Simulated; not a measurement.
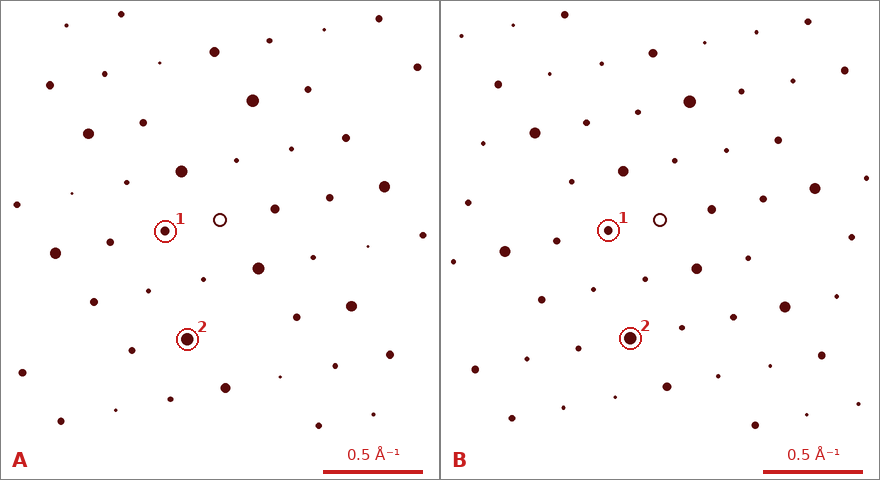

Kinematic electron diffraction patterns (300 kV, B = 0.5 Å², same scale) along [011] of the run's own cell, for the start and the end of one relaxation of Ag2As3 with the program, DFT PBE, scalar-relativistic, plane waves, PAW. k mesh 12×12×6. The start is a generated model structure, and the relaxation ends in the nearest stationary point of its symmetry, not necessarily the ground state. Spot 1 is -1 0 0 and spot 2 is 0 -2 2 in both.

Start structure:

```
CELL_PARAMETERS angstrom
4.31770 0.00000 0.00000
-2.15885 3.73923 0.00000
0.00000 0.00000 6.42836
ATOMIC_POSITIONS crystal
Ag 0.33333 0.66667 0.18873
Ag 0.66667 0.33333 0.81127
As 0.00000 0.00000 0.00000
As 0.33333 0.66667 0.62151
As 0.66667 0.33333 0.37849
```

Which pattern belongs to the start structure, and which to the relaxed one?

Answer. B is the start: its cell gives d(1) = 3.739 Å, d(2) = 1.616 Å and an angle of 64.4°. A is the relaxed structure, with d(1) = 3.520 Å (-5.9 %), d(2) = 1.590 Å (-1.6 %) and 63.2°.

Name reflections whose intensity changes strongly on relaxation.

Answer. 1 -2 2 fades out of sight; 2 -2 2 goes from 7.3 to 15 % of the strongest spot; 1 2 -2 goes from 4.3 to 8.5 % of the strongest spot.

Summarise the relaxation behind the change.

Answer. The volume changed by +2.1 % to 21.19 Å³ an atom; with the mean shift removed, the atoms moved by up to 0.21 Å relative to the cell; the space group stayed P-3m1 (No. 164); the free energy fell by 19 meV an atom. Relaxed cell: a = 4.065 Å, b = 4.065 Å, c = 7.405 Å, α = 90.00°, β = 90.00°, γ = 120.00°.

Cost: the PBE cell relaxation behind this (5 atoms in its input) took 10 min on one thread of Intel Xeon Platinum 8259CL (Skylake/Cascade Lake), with a peak memory of 0.72 GiB. The command was `dft run input.yaml --threads 1 --pin off --max-ram 2560MiB --backend cpu --events-out ev --progress --plain --runs-dir out`. The host was shared, and the program was a development build.
